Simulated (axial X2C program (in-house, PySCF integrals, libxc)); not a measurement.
# Run report: TeV⁺, relativistic diatomic calculation

TeV⁺, single determinant with Ω = 1. Computed at this level: PBE0, two-component X2C with atomic mean-field Coulomb and Gaunt terms, Te dyall-cv3z, V dyall-cv3z (cores contracted) (axial X2C program (in-house, PySCF integrals, libxc)).

Input file:
```
{"zs": [52, 23], "q": 1, "bas": ["dyall-cv3z", "dyall-cv3z"], "levels": ["PBE0", "HF", "BHandHLYP"], "cc": true, "r0": 2.4, "thr": -1.0, "nmax": 90, "npts": 10, "nst": 2, "ntry": 6}
```

The line is the task of a batch: nuclear charges, charge, bases, the levels to run, a first guess of the distance and further settings. This report covers PBE0 with spin-orbit coupling. The log is that of the reference distance 2.49 Å, started from orbitals converged before.

Launched within a batch (the task file carries these settings):
```bash
python <driver script> task.json out
```

The program's output:
```
two-component X2C + atomic mean field  PBE0
basis functions 240  fitting functions 1270  grid points 5800
iter        total energy     max residual
   1      -7739.220373529     1.26e-05
   2      -7739.220373537     1.52e-05
   3      -7739.220373539     1.83e-05
converged
one-electron -11109.63618499  Coulomb 3343.11351520  exact exchange -54.78726493  xc functional -167.81600876  nuclear repulsion 254.17507802  atomic mean-field constant -4.26950809
```

The points of the curve:

| R (Å) | E (hartree) | dipole (D; origin at the first atom, positive when the second is positive) | highest filled (eV) | lowest empty (eV) |
| --- | --- | --- | --- | --- |
| 2.341 | −7739.216160 | 10.78 | −12.00 | −8.64 |
| 2.415 | −7739.219484 | 10.97 | −11.90 | −8.68 |
| 2.490 | −7739.220374 | 11.14 | −11.80 | −8.72 |
| 2.577 | −7739.219211 | 11.31 | −11.66 | −8.76 |
| 2.664 | −7739.216423 | 11.47 | −11.51 | −8.78 |

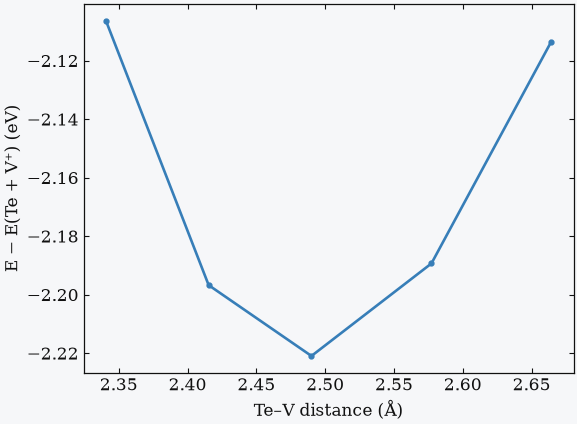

Fig. 1: Energy at 5 bond lengths, for one set of occupations held fixed; the line joins the points. A polynomial of degree 3 through 5 points gives rₑ = 2.486 Å, ωₑ = 254.6 cm⁻¹ and Bₑ = 0.07453 cm⁻¹. The minimum lies 2.22 eV below Te + V⁺, each computed as one determinant at the same level.

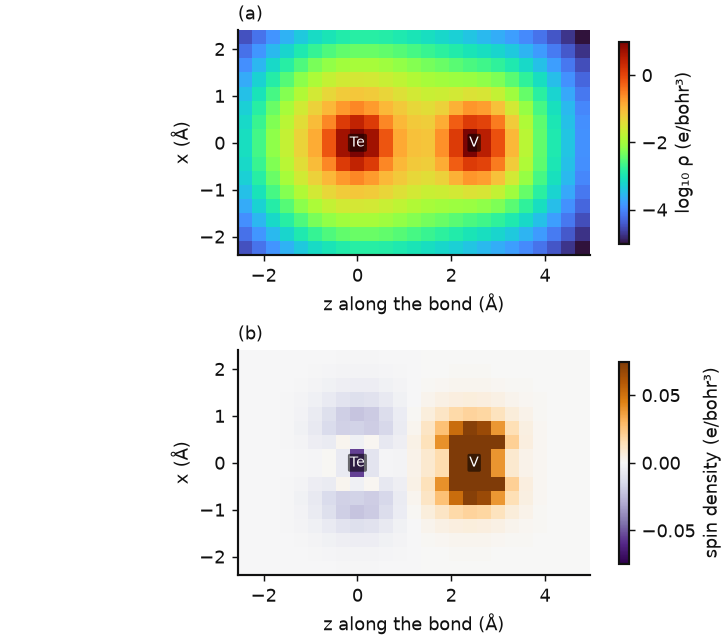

Fig. 2: (a) electron density on a logarithmic scale; (b) spin density, in a plane that holds the axis, at 2.49 Å, on points 0.3 Å apart (one half computed, the other mirrored); the structure near the nuclei is finer than these points.

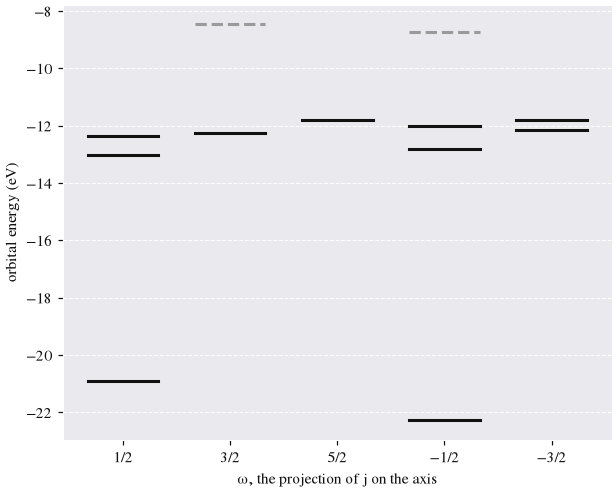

Fig. 3: Orbital energies near the frontier at 2.49 Å, filled (solid) and empty (dashed). The highest filled spinor (5/2; 100 % V d) lies at −11.80 eV, the lowest empty one (−1/2; 52 % Te p, 34 % V d) at −8.72 eV.

Summary:

```tsv
quantity	value
outcome	converged
bond length rₑ	2.486 Å
ωₑ	254.6 cm⁻¹
energy at the minimum	−7739.22038 hartree
depth below the fragments	2.22 eV
hardware	1 thread of Arm Neoverse V2, 24 GiB of memory available, shared host
wall time	7.7 s
```

Notes:

Limits: 5 of the 10 points asked for were kept.
